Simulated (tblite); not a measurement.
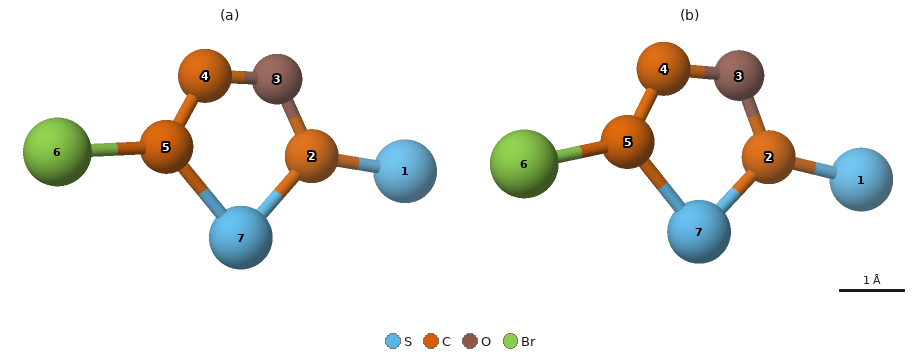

The structure of C3S2OBr (multiplicity 2) before (left) and after (right) a relaxation, at one scale.

The picture is a ball-and-stick view, seen at a tilt.

All numbers below come from tblite 0.8.0, GFN2-xTB geometry optimisation, gas phase. 

**Summarise the run.**

Over 19 geometry steps the energy falls by 6.86 kcal/mol. Br6 moves most after the best rigid fit: 0.22 Å. By element the largest moves are Br 0.22 Å, S 0.15 Å, C 0.11 Å, O 0.07 Å. Some distances before and after: C2–S7 1.815 → 1.718 Å, O3–C4 1.254 → 1.317 Å, C5–Br6 1.906 → 1.854 Å, C5–S7 1.878 → 1.832 Å. Among the angles between lasting bonds that change: Br6–C5–S7 129.0° → 119.7°, C4–C5–Br6 126.0° → 131.6°, O3–C4–C5 121.2° → 116.4°.

Time and hardware: the GFN2-xTB geometry optimisation behind this (7 atoms in its input) took 0.11 s (wall time) on one thread of Arm Neoverse V2, with a peak memory of 0.18 GiB. The host was shared, so the time is rough.
